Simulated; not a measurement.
```tsv
atom	x (Å)	y (Å)	z (Å)
Hf	0.7651	-0.2080	-1.2865
Hf	-0.7943	-0.7628	1.0349
C	0.8626	0.3222	0.6565
C	-0.8334	0.6485	-0.4048
```

Geometry: B3LYP-D4/def2-TZVP; core potentials replace the inner electrons of Hf.

These are results of RKS PBE0-D4/def2-TZVP, not measurements.

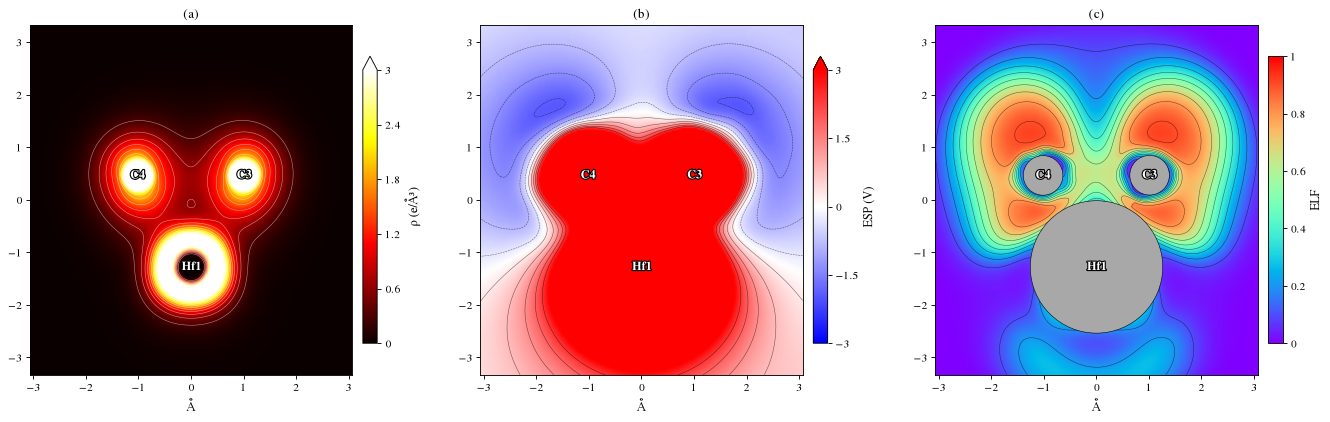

C2Hf2. (a) electron density; (b) electrostatic potential; (c) electron localisation function on the plane of atoms C3, Hf1 and C4. Grey discs cover the atomic cores in the ELF map.

What does the map show?

- Atoms in the plane: Hf and C.
- C–Hf (2.02 Å): ρ is about 0.89 e/Å³ halfway; the ELF peaks at about 0.80 in the valence shell of C, 0.6 Å from its nucleus, and is about 0.35 at the midpoint.
- Outside the dense part of the molecule the potential is most negative (−2.0 V) near C3 and C4.

Time and hardware: the PBE0-D4/def2-TZVP single point behind this (4 atoms in its input) needed 2.7 s (wall time) on 4 threads of Arm Neoverse N1. The host was shared with other jobs. The program was a development build.
